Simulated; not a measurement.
System: SrCa₃F₈, space group Cmmm (No. 65) (cell built by us, not taken from a database).

Starting cell:
```xyz
12
Lattice="3.9058 -5.5379 0.0000 3.9058 5.5379 0.0000 0.0000 0.0000 3.9087" Properties=species:S:1:pos:R:3 pbc="T T T"
Ca    1.9529    2.7689    0.0000
F     2.0186   -1.4186    1.9543
F     2.0186    1.4186    1.9543
Ca    3.9058    0.0000    1.9543
F     3.9058   -4.0624    0.0000
F     3.9058   -1.3642    0.0000
Sr    0.0000    0.0000    1.9543
F     3.9058    1.3642    0.0000
F     3.9058    4.0624    0.0000
Ca    1.9529   -2.7689    0.0000
F     5.7929   -1.4186    1.9543
F     5.7929    1.4186    1.9543
```

Method: Born effective charges by linear response at the zone centre, in units of the proton charge, Cartesian axes of the given cell; DFT, r2SCAN, plane waves, PAW. Level: r2SCAN, no spin polarisation.

periodic directions 3; potentials PAW; wave cutoff 500 eV; k mesh 4×4×6.

What does the calculation give for the mean Born effective charge of each atom? The cases: Ca 1; F 1; F 2; Ca 2; F 3; F 4; Sr; F 5; F 6; Ca 3; F 7; F 8.

The largest in size is that of Sr, 2.40 e, and the charges add up to 0.00 e. The diagonal components of each atom differ by at most 0.05 e.

| atom | mean Born effective charge (e) | Born charge xx (e) | Born charge zz (e) |
| --- | --- | --- | --- |
| Ca 1 | 2.35 | 2.364 | 2.357 |
| F 1 | −1.18 | −1.182 | −1.175 |
| F 2 | −1.18 | −1.182 | −1.175 |
| Ca 2 | 2.34 | 2.327 | 2.337 |
| F 3 | −1.19 | −1.188 | −1.187 |
| F 4 | −1.17 | −1.169 | −1.175 |
| Sr | 2.40 | 2.390 | 2.374 |
| F 5 | −1.17 | −1.169 | −1.175 |
| F 6 | −1.19 | −1.188 | −1.187 |
| Ca 3 | 2.35 | 2.364 | 2.357 |
| F 7 | −1.18 | −1.182 | −1.175 |
| F 8 | −1.18 | −1.182 | −1.175 |

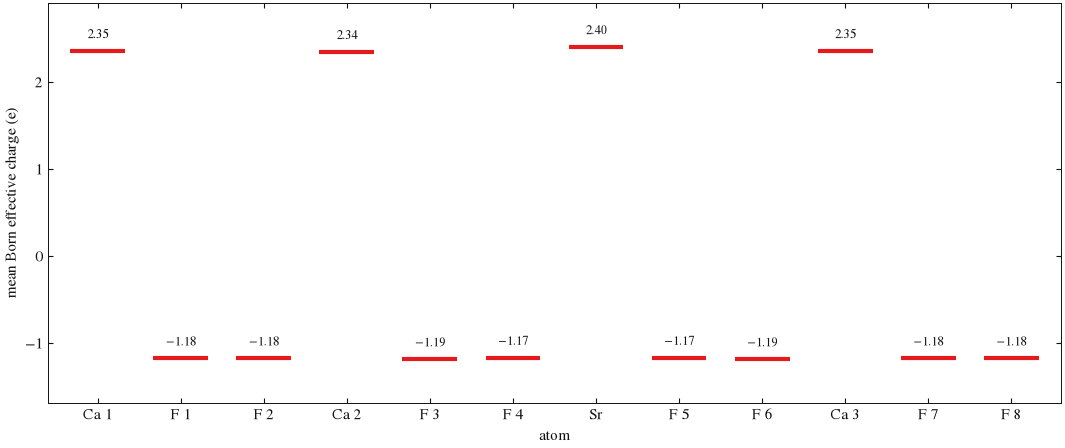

Caveats: empty bands loosely converged; reference bands not vouched for.

The run behind this (12 atoms in its input) took 54 s on one NVIDIA H100 GPU, with 2 threads of AMD EPYC 7R13 (Zen 3). The host was shared with other jobs. The program was a development build.
